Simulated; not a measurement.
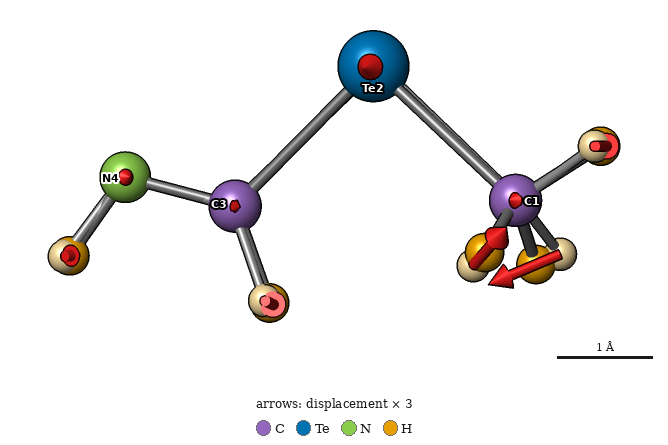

This is a relaxation of C2H5NTe. The starting structure is drawn faded, the final one solid; red arrows show the displacements, magnified 3 times. The two geometries are superimposed by the best rigid fit.

A ball-and-stick model, seen at a tilt.

The start comes from PBE-D4/def2-SVP.

All numbers below come from RKS PBE0-D4/def2-TZVP. (force threshold 0.005 eV/Å; at most 150 steps)

Question: Atoms of which element are displaced furthest, and by how much?

Answer: Hydrogen: up to 0.28 Å, against 0.18 Å for tellurium.

Question: What did the optimiser do to the structure, and how much energy did it gain?

Answer: The atom that moves furthest after the best rigid fit is an H atom (0.28 Å). Largest moves by element: H 0.28 Å, Te 0.18 Å, N 0.06 Å, C 0.05 Å. Near-neighbour distances that change, for instance: C–Te 2.140 → 2.101 Å, C–Te 2.176 → 2.137 Å, C–H 1.119 → 1.099 Å, C–H 1.106 → 1.088 Å. After 17 accepted moves (19 points after the start) the energy has fallen by 5.80 kJ/mol. The largest force component goes from 0.85 to 0.0021 eV/Å. The line search rejected the trial steps at points 10, 12 of the run, counted from 0. Cost: 38 s on 4 threads of Arm Neoverse V2, on a shared host.
